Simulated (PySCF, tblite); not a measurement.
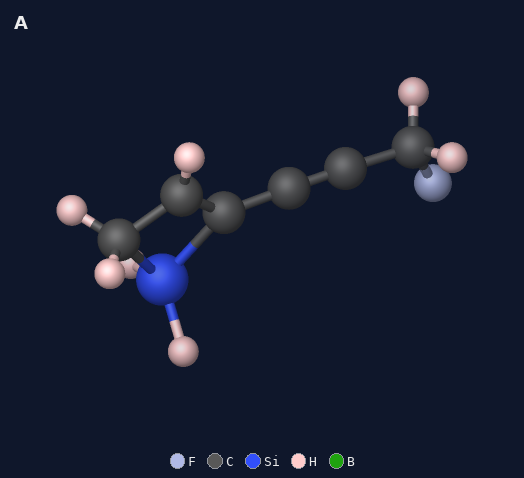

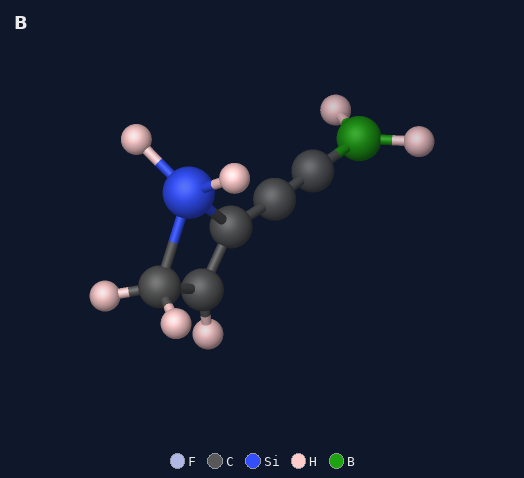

Two related species, optimised with GFN2-xTB; properties computed with PySCF 2.14.0. Both: charge 0, singlet.

**Identify both.**

A is C6H7FSi (FCC#CC1=CC[SiH2]1), B is C5H7BSi (BC#CC1=CC[SiH2]1).

Compare them. With CAM-B3LYP/def2-SVPD: dipole moment (D), HOMO–LUMO gap (eV), HOMO energy (Kohn–Sham orbital) (eV), lowest vertical singlet excitation (eV), mean static polarisability (bohr³). With PBE0/pcSseg-1: shielding of Si (ppm), Hirshfeld charge of Si (e), IAO charge of Si (e). With GFN2-xTB: mean Si–C length (Å), mean Si–H length (Å).

```json
{"quantity": "dipole moment (D)", "A": "2.33", "B": "2.42"}
{"quantity": "HOMO–LUMO gap (eV)", "A": "8.23", "B": "7.01"}
{"quantity": "HOMO energy (Kohn–Sham orbital) (eV)", "A": "−8.07", "B": "−7.98"}
{"quantity": "lowest vertical singlet excitation (eV)", "A": "5.24", "B": "3.40"}
{"quantity": "mean static polarisability (bohr³)", "A": "101.7", "B": "107.6"}
{"quantity": "shielding of Si (ppm)", "A": "383.1", "B": "379.5"}
{"quantity": "Hirshfeld charge of Si (e)", "A": "0.36", "B": "0.37"}
{"quantity": "IAO charge of Si (e)", "A": "0.77", "B": "0.78"}
{"quantity": "mean Si–C length (Å)", "A": "1.918", "B": "1.919"}
{"quantity": "mean Si–H length (Å)", "A": "1.460", "B": "1.461"}
```

Each is one conformer, and GFN2-xTB frequency runs at these geometries show minima.

The geometry is semi-empirical. Around B, Si such bond lengths and angles can be off by a tenth of an ångström or more and by several degrees, and values that hang on the shape move with them.

Wall time of the runs with 14 to 15 atoms in the input: PBE0/pcSseg-1 NMR shielding in PySCF (2 runs), 38 to 55 s each; TDDFT CAM-B3LYP/def2-SVPD in PySCF (2 runs), 63 to 91 s each. They ran on one thread of Arm Neoverse N1. Each time covers all that its run computed. The hosts were shared, so the times are rough.
